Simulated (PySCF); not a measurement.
**Hg₂O: relaxation and vibrations of the triplet**

Computed with PySCF 2.14.0. Level: PBE, basis O def2-SVP, Hg def2-SVP with ECP60, scalar-relativistic core potentials, no spin–orbit coupling, density fitting.

### 1 The system as given

3 atoms, charge 0, spin multiplicity 3.

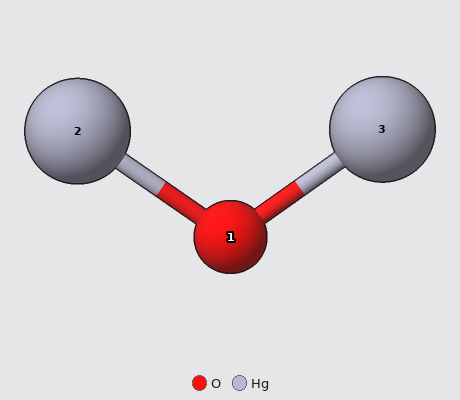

Start geometry, drawn with oxygen red, mercury light grey; atoms are numbered from 1 in the order of the file.

Coordinates in bohr (charge 0 multiplicity 3):
```
O     0.0000    0.0000    0.0000
Hg    3.0340    0.0000    2.1244
Hg   -3.0340    0.0000    2.1244
```

### 2 The SCF at the typed geometry

One driver script runs all steps and calls PySCF; scf.py shows how it sets up the SCF of each step. The optimiser is the driver's own. After this first run the driver tries any further starts and a stability analysis.

Input file scf.py:

```python
from pyscf import gto, scf, dft
mol = gto.M(atom='''
O      0.000000     0.000000     0.000000
Hg     1.605500     0.000000     1.124200
Hg    -1.605500     0.000000     1.124200''',
    basis={'O': 'def2-SVP', 'Hg': 'def2-SVP'},
    ecp={'Hg': 'def2-SVP'},
    charge=0, spin=2)
mf = dft.UKS(mol, xc='PBE')
mf.grids.atom_grid = (50, 194)
aux = {'O': 'def2-universal-JKFIT', 'Hg': 'def2-universal-JKFIT'}
mf = mf.density_fit(auxbasis=aux)
mf.conv_tol = 1e-08
mf.diis_space = 10
mf.max_cycle = 60
mf.init_guess = 'minao'
mf.verbose = 4
mf.kernel()
```

Launch:

```console
OMP_NUM_THREADS=2 python axn.py task.json out
```

Q: Estimate the wall time on 2 threads of Arm Neoverse V2, shared host.

About 14 s.
